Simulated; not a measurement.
## Band gap of SbAs (honeycomb monolayer) from density functionals to GW

Wanted: a ladder of band gaps for SbAs (honeycomb monolayer), from density functionals to G0W0.

Program: an electronic-structure code. Level of theory: density functionals, hybrids and G0W0, plane waves, PAW. Results are calculated unless marked as measured.

**1. The structure**

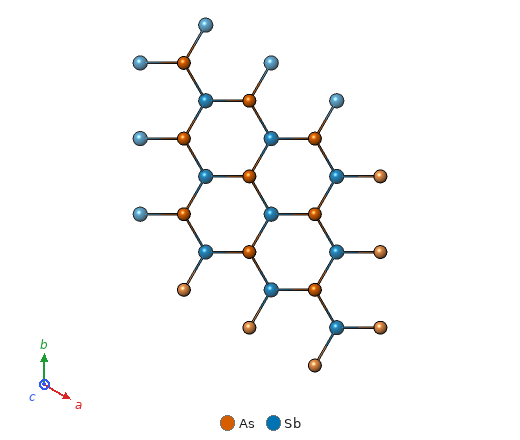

The starting structure, seen from above (arsenic orange, antimony blue). 3×3×1 cells are drawn. Some periodic images of atoms are drawn too.

The cell holds 2 atoms: 1 As and 1 Sb. Its edges and angles: a = 3.831 Å, b = 3.831 Å, c = 26.200 Å, α = 90.0°, β = 90.0°, γ = 120.0°. Vacuum lies along c.

The structure was relaxed with PBE-D3(BJ). The runs that relaxed it are not among those shown. Spin-orbit coupling is left out unless a step names it. The Coulomb interaction is cut off across the vacuum.

The logs state that the PAW files were generated under PBE.

**2. PBE on the 6×6×1 mesh**

Levels along a band path and on the mesh show where this functional puts the band edges.

This step: DFT, PBE, plane waves, PAW; PAW set soft_1.

The input, input.yaml:

```yaml
crystal:
  lattice:
    - [3.8313664449, 0.0, 0.0]
    - [-1.9156832225, 3.3180606725, 0.0]
    - [0.0, 0.0, 26.2]
  atoms:
    - { symbol: As, position: [0.3333333333, 0.6666666667, 0.5289092242] }
    - { symbol: Sb, position: [0.6666666667, 0.3333333333, 0.4710907758] }
  periodic: [true, true, false]
kpoints:
  mp_grid: { grid: [6, 6, 1] }
  band_path:
    path:
      - [0, 0, 0]
      - [0.5, 0, 0]
      - [0.3333333333333, 0.3333333333333, 0]
      - [0, 0, 0]
    npoints: 10
hamiltonian:
  xc: pbe
  pseudopotentials: { kind: paw, paw: { folder: soft_1 } }
scf:
  occupations: { method: fermi_dirac, width: 0.02 }
  n_extra_bands: 4
output:
  eigenvalues: true
  forces: true
  stress: true
  write_density: true
  write_potential: true
  elf: true
  volumetric_format: npy
```

The run is started by

```bash
$ dft run input.yaml --threads 4 --pin off --max-ram 17510MiB --backend cpu --events-out ev --progress --plain --runs-dir out
```

Numbers of over 12 decimals in the logs are rounded to 6 here.

Log:

```text
scf.n_extra_bands = 4 over 15 filled bands (N_el = 30.0): the run solves 19 bands
Engine: dft, aarch64-unknown-linux-gnu
Pseudopotentials: kind: paw
Pseudopotential: As, paw, valence charge 15, recommended cutoff 420 eV (normal), soft_1/As.paw
Pseudopotential: Sb, paw, valence charge 15, recommended cutoff 420 eV (normal), soft_1/Sb.paw
Functional definition: PBE
  parameter kappa = 0.804
  parameter beta = 0.066725
  exchange = pbe_x(kappa = kappa, mu = beta*pi^2/3)
  correlation = pbe_c(beta = beta)
Crystal: 2 atoms, lattice volume = 333.073 Å³
Basis set: ecut = 420 eV, 6519 PW (Γ), exchange–correlation on 54×54×360 points (8 copies of the dense FFT grid, shifted against one another)
Bands: 19, of which v1, the nominal top of the filled ones, is band 15 counted from 1 (14 counted from 0)
Symmetry: 6 space group operations
Space group: P3m1 (ITA 156), of the structure as read, at distance tolerance 6.9e-5 Å
k-points: 7 of 36 (time reversal used)
Non-local potential: As, projectors of the file, l = 0: 2, l = 1: 2, l = 2: 3, l = 3: 1
Non-local potential: Sb, projectors of the file, l = 0: 2, l = 1: 2, l = 2: 2, l = 3: 1
PAW form: soft (Blöchl's): semilocal exchange-correlation on the pseudo side does not see the compensation charge
PAW one-centre angular grid: As, 590 points (default); XC on 64 Gauss nodes
PAW one-centre angular grid: Sb, 590 points (default); XC on 64 Gauss nodes
Initial density: superposition of atomic densities (neutral atoms: chi_scale 0, normalization atom)
Initial wavefunctions: pseudopotential atomic-orbital guess
Functional: x = pbe(κ = 0.804, μ = 0.219515), c = pbe(β = 0.066725)
iter 1 solved again at ethr=2.52e-3 eV; its pass at ethr=3.10e-3 eV (dr2=7.57e-1 eV) is discarded
SCF iter   1: F=—  HF=-11340.716586 eV  |F-HF|=—  |Δ(HF+E_count)|=         —  Δρ=1.05e-2  dr2=7.76e-1  ethr=2.52e-3  ⟨swp⟩=1.0  Hψ=1195  notcnv=0
preconditioner: auto → none  [insulator: Δε(μ)=1.636 eV  Ē_g=8.835 eV  σ=0.020 eV  W_gap=1.00  n_scr=14 (ndim 8)  ℏωp=6.4 eV  f_vac=0.772  D(μ)=0.00/eV (n_scr^D=0)  ε∞_Penn≈1.5]
SCF iter   2: F=—  HF=-11341.150627 eV  |F-HF|=—  |Δ(HF+E_count)|=   4.34e-1  Δρ=1.16e-2  dr2=4.99e0  ethr=2.52e-3  ⟨swp⟩=5.3  Hψ=442  notcnv=0  recentre
SCF iter   3: F=—  HF=-11340.651866 eV  |F-HF|=—  |Δ(HF+E_count)|=   4.99e-1  Δρ=7.25e-3  dr2=3.73e-1  ethr=2.52e-3  ⟨swp⟩=5.3  Hψ=359  notcnv=0
SCF iter   4: F=—  HF=-11340.610945 eV  |F-HF|=—  |Δ(HF+E_count)|=   4.09e-2  Δρ=4.20e-3  dr2=4.82e-2  ethr=1.24e-3  ⟨swp⟩=2.9  Hψ=244  notcnv=0
SCF iter   5: F=—  HF=-11340.607091 eV  |F-HF|=—  |Δ(HF+E_count)|=   3.85e-3  Δρ=5.99e-4  dr2=3.79e-3  ethr=1.61e-4  ⟨swp⟩=3.7  Hψ=244  notcnv=0
SCF iter   6: F=—  HF=-11340.606505 eV  |F-HF|=—  |Δ(HF+E_count)|=   5.86e-4  Δρ=2.78e-4  dr2=9.37e-5  ethr=1.26e-5  ⟨swp⟩=2.7  Hψ=211  notcnv=0
SCF iter   7: F=—  HF=-11340.606533 eV  |F-HF|=—  |Δ(HF+E_count)|=   2.79e-5  Δρ=1.00e-4  dr2=1.92e-5  ethr=3.12e-7  ⟨swp⟩=3.4  Hψ=260  notcnv=0
SCF iter   8: F=—  HF=-11340.606534 eV  |F-HF|=—  |Δ(HF+E_count)|=   1.43e-6  Δρ=1.03e-5  dr2=5.40e-7  ethr=6.40e-8  ⟨swp⟩=2.9  Hψ=186  notcnv=0
SCF iter   9: F=-11340.606534 eV  HF=-11340.606534 eV  |F-HF|=2.40e-8  |Δ(HF+E_count)|=   5.29e-8  Δρ=3.50e-6  dr2=5.02e-8  ethr=3.33e-10  ⟨swp⟩=17.1  Hψ=1294  notcnv=0
SCF 1 converged in 9 iterations: F = -11340.606534 eV  dr2 = 5.02e-8
[...]
NSCF: frozen V_eff on 31 k-points
SCF converged after 9 iterations
Free energy (F): -11340.606534 eV
Harris-Foulkes:  -11340.606534 eV  (|F-HF|=2.40e-8)
Internal energy: -11340.606534 eV  (E = F + TS)
E sigma→0 (E₀):  -11340.606534 eV
Fermi energy:    -4.354173 eV
--- Per-component energies (eV) ---
  E_band       = -835.018935
  E_kinetic    = 258.526680
  E_local      = -39003.316998  (includes V_loc(G=0)·N_el)
  E_nonlocal   = -3.343640
  E_hartree    = 19272.566270
  E_xc         = -168.159683
  E_vxc        = -162.888649  (∫ρ·V_xc dr)
  E_paw        = -6556.931815  (= ΣΔE_a)
  E_vpaw       = -469.143387  (= ΣTr[D̂ρ^β])
  E_aug_tail   = 0.000133  (compensation charges beyond the density's cutoff)
  E_ewald      = 14860.052518
  E_smearing   = -0.000000  (= −TS)
  E_closure    = -0.000000  (closes the sum)
  Σ components = -11340.606534   (vs F -11340.606534, Δ=0.00e0)
--- Forces (eV/Å), atoms counted from 1 ---
  atom   1  As     0.00000000     0.00000000     0.03147386
  atom   2  Sb    -0.00000000    -0.00000000    -0.03147387
  max |Σ_I F_I| component: 1.52e-8 eV/Å
--- 2D stress c σ (N/m, compression-positive) ---
        0.595072      -0.000000       0.000000
       -0.000000       0.595072       0.000000
        0.000000       0.000000       0.000000
  P = ½ c Tr σ = 0.5951 N/m
--- Band table (eV; the first three rows and the last of 7) ---
  k-point 0: bands = [... 11 lower, -11.8506, -5.7223, -5.0577, -5.0577, -3.2517, -1.7283, -1.7283, -0.6171]
  k-point 1: bands = [... 11 lower, -11.8319, -7.0310, -5.6433, -5.5937, -2.9603, -1.4016 (-1.4016°), -1.2284, -0.1803]
  k-point 2: bands = [... 11 lower, -12.3680, -8.4074, -6.4390, -5.8850, -3.6287, -1.5959, -0.9471, 0.6588]
  k-point 6: bands = [... 11 lower, -13.5407, -9.0103, -7.1589, -6.7950, -3.4074, -1.3627, -0.6555, 2.2658]
  ° read free of the cell's end (the report's vacuum.weakly_bound_levels)
```

Run time: 6.1 s. Hardware: 4 threads of Arm Neoverse N1, shared host; peak memory 0.55 GiB; 23 s of CPU time.

In the SCF lines HF is the Harris–Foulkes energy and dr2 the Hartree energy of the density residual, in eV; the loop may stop once dr2 is under the threshold and the program's other checks hold. Hψ counts applications of the Hamiltonian.

This step gave:

```
filled bands                    : 15
gap                             : 1.429 eV
valence top at                  : Γ
conduction bottom at            : k = (0.000, 0.333, 0.000)
least direct gap                : 1.806 eV
cell height                     : 26.20 Å
thickness between outer atoms   : 1.515 Å
ionisation potential (top face) : 5.230 eV
electron affinity (top face)    : 3.801 eV
```

Over mesh and path the gap is 1.429 eV, from k = Γ to k = (0.000, 0.333, 0.000). The least direct gap found is 1.806 eV, at k = Γ.

**3. PBE+SOC on the 6×6×1 mesh**

This run has two-component orbitals with spin-orbit coupling.

This step: DFT, PBE with spin-orbit coupling, plane waves, PAW; PAW set soft_1.

input.yaml, the sections that differ from step 2:

```yaml
kpoints:
  mp_grid: { grid: [6, 6, 1] }
  band_path:
    path:
      - [0.0, 0.0, 0.0]
      - [0.5, 0.0, 0.0]
      - [0.3333333333, 0.3333333333, 0.0]
      - [0.0, 0.3333333333, 0.0]
    npoints: 1
hamiltonian:
  xc: pbe
  pseudopotentials: { kind: paw_fr, paw: { folder: soft_1 } }
scf:
  occupations: { method: fixed }
  n_extra_bands: 8
magnetization:
  noncollinear: true
  spin_orbit: true
# crystal, output: as in step 2
```

Log:

```text
[...]
non-collinear run that drives no moment, with spin-orbit: no starting moment large enough to seed its density (crystal.atoms[].spin), no starting occupations that ask for one, no magnetisation constraint and no magnetic field, so the semilocal B_xc is pinned to zero
Crystal: 2 atoms, lattice volume = 333.073 Å³
Basis set: ecut = 420 eV, 6519 PW (Γ), exchange–correlation on 54×54×360 points (8 copies of the dense FFT grid, shifted against one another)
Bands: 38, of which v1, the nominal top of the filled ones, is band 30 counted from 1 (29 counted from 0)
Symmetry: 6 space group operations + 6 with time reversal
[...]
k-points: 7 of 36 (time reversal used)
Projection manifold: j_resolved (fully-relativistic pseudo-atomic orbitals)
[...]
--- Forces (eV/Å), atoms counted from 1 ---
  atom   1  As     0.00000000     0.00000000     0.03471104
  atom   2  Sb     0.00000000    -0.00000000    -0.03471277
  max |Σ_I F_I| component: 1.73e-6 eV/Å
--- 2D stress c σ (N/m, compression-positive) ---
        0.614796      -0.000000       0.000000
       -0.000000       0.614796       0.000000
        0.000000       0.000000       0.000000
  P = ½ c Tr σ = 0.6148 N/m
--- Band table (eV; the first three rows and the last of 7) ---
  k-point 0: bands = [... 26 lower, -5.1593, -5.1593, -4.8854, -4.8854, -3.2773, -3.2773, -1.9394 (-1.9394°), -1.9394 (-1.9394°), ... 4 higher]
  k-point 1: bands = [... 26 lower, -5.7923, -5.7326, -5.4755, -5.4702, -2.9939, -2.9644, -1.5132 (-1.5132°), -1.3630 (-1.3630°), ... 4 higher]
  k-point 2: bands = [... 26 lower, -6.4992, -6.4649, -5.8837, -5.8203, -3.6601, -3.5964, -1.6446, -1.5650, ... 4 higher]
  k-point 6: bands = [... 26 lower, -7.2653, -7.0794, -6.8193, -6.7553, -3.4448, -3.3676, -1.4467, -1.2788, ... 4 higher]
  ° read free of the cell's end (the report's vacuum.weakly_bound_levels)
[key lines of the parts left out:]
SCF converged after 9 iterations
Magnetization: |M| = 0.0000 μB,  M = (+0.0000, +0.0000, +0.0000) μB
Free energy (F): -11343.141381 eV
Fermi energy:    -4.885399 eV
```

Elapsed: 20 s, on 4 threads; peak memory 1.3 GiB.

Numbers from this step:

```
gap                             : 1.225 eV
valence top at                  : Γ
conduction bottom at            : k = (0.000, 0.333, 0.000)
least direct gap                : 1.608 eV
cell height                     : 26.20 Å
thickness between outer atoms   : 1.515 Å
ionisation potential (top face) : 5.055 eV
electron affinity (top face)    : 3.830 eV
```

Over mesh and listed points the gap is 1.225 eV, from k = Γ to k = (0.000, 0.333, 0.000). The least direct gap found is 1.608 eV, at k = Γ. PBE+SOC against PBE: 1.225 − 1.429 = −0.204 eV, with the same mesh, set of files (read in its fully relativistic form for the spin-orbit run) and cutoff, and both edges at the same k points. The spin-orbit run sees mesh and listed points alone, so its gap is an upper bound: the coupling can move an edge off these points, the more so as this crystal has no centre of inversion, and the change over the zone, its sign included where it is small, is not known.

**4. HSE06 on the 6×6×1 mesh**

HSE06 mixes in a quarter of exact exchange at short range.

This step: DFT, HSE06, plane waves, PAW; PAW set soft_1.

input.yaml, the sections that differ from step 3:

```yaml
hamiltonian:
  xc: hse06
  pseudopotentials: { kind: paw, paw: { folder: soft_1 } }
scf:
  occupations: { method: fixed }
  n_extra_bands: 4
output:
  eigenvalues: true
  write_density: true
  write_potential: true
  elf: true
  volumetric_format: npy
# crystal, kpoints: as in step 3
# magnetization: removed
```

Log:

```text
[...]
davidson cushion auto → on  (no smearing: the cushion is to keep the highest requested band from converging to the state above it; pin scf.eigensolver.cushion to override)
Crystal: 2 atoms, lattice volume = 333.073 Å³
Basis set: ecut = 420 eV, 6519 PW (Γ)
Bands: 19, of which v1, the nominal top of the filled ones, is band 15 counted from 1 (14 counted from 0)
[... 1 set-up line as in the run before ...]
[...]
k-points: 7 of 36 (time reversal used)
[...]
--- Band table (eV; the first three rows and the last of 7) ---
  k-point 0: bands = [... 11 lower, -12.8818, -6.1837, -5.4698, -5.4698, -2.9567, -1.4228, -1.4228, -0.5245]
  k-point 1: bands = [... 11 lower, -12.8413, -7.5971, -6.1077, -6.0498, -2.7400, -1.0684, -0.8658, -0.0474]
  k-point 2: bands = [... 11 lower, -13.4191, -9.1580, -6.9908, -6.3621, -3.4879, -1.3099, -0.5553, 0.8038]
  k-point 6: bands = [... 11 lower, -14.7369, -9.8107, -7.7815, -7.3762, -3.2657, -1.0278, -0.2667, 2.5131]
  the weakly bound empty levels are not read free of the cell's end (exact_exchange)
[key lines of the parts left out:]
Free energy (F): -11345.976263 eV
Fermi energy:    -5.469767 eV
```

It took 2.1 min on 4 threads; peak memory 4.2 GiB.

Numbers from this step:

```yaml
gap: 1.982 eV
valence_top_at: Γ
conduction_bottom_at: k = (0.000, 0.333, 0.000)
least_direct_gap: 2.513 eV
ionisation_potential_top_face: 5.649 eV
electron_affinity_top_face: 3.667 eV
exact_exchange_fraction: 0.25
```

Over mesh and listed points the gap is 1.982 eV, from k = Γ to k = (0.000, 0.333, 0.000). The least direct gap found is 2.513 eV, at k = Γ. HSE06 against PBE: 1.982 − 1.429 = +0.553 eV, with the same mesh, files and cutoff, and both edges at the same k points. The program's warnings for this run: xc potential rough in thin density.

**5. G0W0@PBE, 6×6×1 mesh, 396 empty bands, screening to 65 eV, PAW set soft_1 files**

G0W0 replaces the xc potential by a self-energy built once from the orbitals of the start. Levels are corrected in the window of bands that the input names, at points of the mesh.

This step: G0W0 on PBE, plane waves, PAW; PAW set soft_1.

The input, input.yaml:

```yaml
crystal:
  lattice:
    - [3.8313664449, 0.0, 0.0]
    - [-1.9156832225, 3.3180606725, 0.0]
    - [0.0, 0.0, 26.2]
  atoms:
    - { symbol: As, position: [0.3333333333, 0.6666666667, 0.5289092242] }
    - { symbol: Sb, position: [0.6666666667, 0.3333333333, 0.4710907758] }
  periodic: [true, true, false]
kpoints:
  mp_grid: { grid: [6, 6, 1] }
hamiltonian:
  xc: pbe
  pseudopotentials: { kind: paw, paw: { folder: soft_1 } }
scf:
  occupations: { method: fixed }
  convergence: { dr2_threshold: 1.0e-10 }
gw:
  n_empty_bands: 396
  ecut_chi: 65.0
  qp_bands: [v2, c2]
  qp_kpoints: band_edges
  screening: { model: contour_deformation }
```

Log:

```text
[...]
Crystal: 2 atoms, lattice volume = 333.073 Å³
Basis set: ecut = 420 eV, 6519 PW (Γ)
Bands: 19, of which v1, the nominal top of the filled ones, is band 15 counted from 1 (14 counted from 0)
[... 1 set-up line as in the run before ...]
[...]
k-points: 7 of 36 (time reversal used)
[...]
1    17     -1.4016    -8.0124    -3.5364   -12.0351  0.7189    -0.9079    -0.9153  root
[...]
6    14     -7.1591   -15.0947     1.8967   -12.7071  0.6709    -7.6691    -7.6500  root
     6    15     -6.7952   -14.8755     1.6503   -12.6624  0.6923    -7.3727    -7.3580  root
     6    16     -3.4075    -7.3283    -3.0273   -10.7092  0.7309    -3.0497    -3.0539  root
     6    17     -1.3629    -7.3279    -3.7661   -11.5041  0.6899    -0.9481    -0.9528  root
[key lines of the parts left out:]
SCF converged after 12 iterations
Free energy (F): -11340.606527 eV
Fermi energy:    -5.057924 eV
```

Elapsed: 4.9 min, on 4 threads; peak memory 3.8 GiB.

This step gave:

| Property | Result |
| --- | --- |
| bands summed | 411 |
| plane waves in the screening matrix | 425 |
| G0W0 gap over the corrected points | 2.192 eV |
| k of the valence top | 0, 0, 0 |
| k of the conduction bottom | 0, 0.3333, 0 |
| starting gap on the mesh | 1.429 eV |
| Z at the valence top | 0.7246 |
| Z at the conduction bottom | 0.7370 |
| least direct G0W0 gap over the corrected points | 2.756 eV |

Over 6 of 7 irreducible mesh points the G0W0 gap is 2.192 eV, from k = Γ to k = (0.000, 0.333, 0.000). The PBE gap of this run on the mesh is 1.429 eV. The two states that bound the G0W0 gap lie that far apart at the start, so the correction of the gap is 2.192 − 1.429 = +0.763 eV.

**6. All levels together**

Each gap is the least one over the points named; times are wall times on shared hosts, not benchmarks. A G0W0 time includes the run's own self-consistent start. Runs with listed points see these and the mesh alone, so an edge that moves elsewhere is missed. Rows marked * are further runs, not shown as steps, whose inputs differ from the G0W0 step on the same start in the columns given; solver thresholds can differ too.

```
    level   mesh       files, cutoff  bands summed, screening                          points  gap (eV)  valence top      conduction bottom  least direct gap (eV)     time
      PBE  6×6×1  soft_1 PAW, 420 eV                        -                   mesh and path     1.429            Γ  (0.000, 0.333, 0.000)                  1.806    6.1 s
  PBE+SOC  6×6×1  soft_1 PAW, 420 eV                        -          mesh and listed points     1.225            Γ  (0.000, 0.333, 0.000)                  1.608     20 s
    HSE06  6×6×1  soft_1 PAW, 420 eV                        -          mesh and listed points     1.982            Γ  (0.000, 0.333, 0.000)                  2.513  2.1 min
G0W0@PBE*  6×6×1  soft_1 PAW, 420 eV               178, 36 eV  6 of 7 irreducible mesh points     2.024            Γ  (0.000, 0.333, 0.000)                  2.631     64 s
 G0W0@PBE  6×6×1  soft_1 PAW, 420 eV               411, 65 eV  6 of 7 irreducible mesh points     2.192            Γ  (0.000, 0.333, 0.000)                  2.756  4.9 min
```

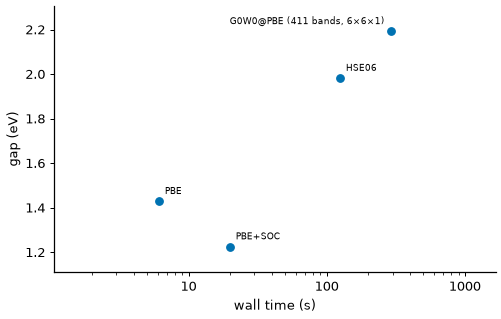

Gap against wall time for the runs shown as steps.

**7. Results**

```json
{"PBE, over mesh and path": "1.429 eV", "PBE+SOC, over mesh and listed points": "1.225 eV", "HSE06, over mesh and listed points": "1.982 eV", "G0W0@PBE (411 bands, 6×6×1), over 6 of 7 irreducible mesh points": "2.192 eV", "known limits": "finite bands, screening cutoff and k mesh; no spin-orbit coupling in G0W0; screening cutoff under 40 eV in some runs"}
```

The rows run from 1.225 eV (PBE+SOC) to 2.192 eV (G0W0@PBE (411 bands, 6×6×1)). They differ in bands and screening cutoff of G0W0 and the points over which the gap was sought as well as in level, so only pairs that share these are like for like. PBE+SOC against PBE: 1.225 − 1.429 = −0.204 eV, with the same mesh, set of files (read in its fully relativistic form for the spin-orbit run) and cutoff, and both edges at the same k points. The spin-orbit run sees mesh and listed points alone, so its gap is an upper bound: the coupling can move an edge off these points, the more so as this crystal has no centre of inversion, and the change over the zone, its sign included where it is small, is not known. HSE06 against PBE: 1.982 − 1.429 = +0.553 eV, with the same mesh, files and cutoff, and both edges at the same k points. G0W0@PBE (411 bands, 6×6×1) moves the gap of its own start on the mesh by 2.192 − 1.429 = +0.763 eV, between the same two levels. Both edges that PBE shows over mesh and path lie at k points where levels were corrected. Levels at other points were not corrected, so a lower G0W0 gap elsewhere in the zone is not ruled out. What spin-orbit coupling does to the G0W0 levels was not computed, so no sum with the G0W0 gap is formed. For G0W0@PBE: from 178 bands and 36 eV to 411 bands and 65 eV the gap moves by 2.192 − 2.024 = +0.168 eV; bands and screening cutoff rise together, so their parts are not told apart. Two runs can't test a law of convergence, so the limit is not known. The G0W0 runs are scalar-relativistic. No pair of G0W0 runs that differ in the mesh alone is shown (6×6×1 is a supercell whose nearest images lie 23 Å apart), so the error from the mesh is not known here. G0W0 is shown with one set of atomic data (soft_1 PAW), so the error from the files is not known here. A screening cutoff under 40 eV is crude: G0W0@PBE with 178 bands at 36 eV.

[Paths, hosts, dates, memory and timing lines, banners, echoed tables and standing remarks are left out of the program output.]

[Logs are printed without paths, hosts, clocks, repeated set-up lines and the standing remarks that a program may print on its own settings, such as how far it seeks lower states.]

[Runs of the session that timed out or met a known fault of the program may be left out.]

[Cells called generated may have been cut or substituted from an entry of the Crystallography Open Database or the Materials Project.]

[Hosts, paths, dates, database ids (printed as entryN), source tags and the programs' standing remarks are cut or masked in the printed files.]
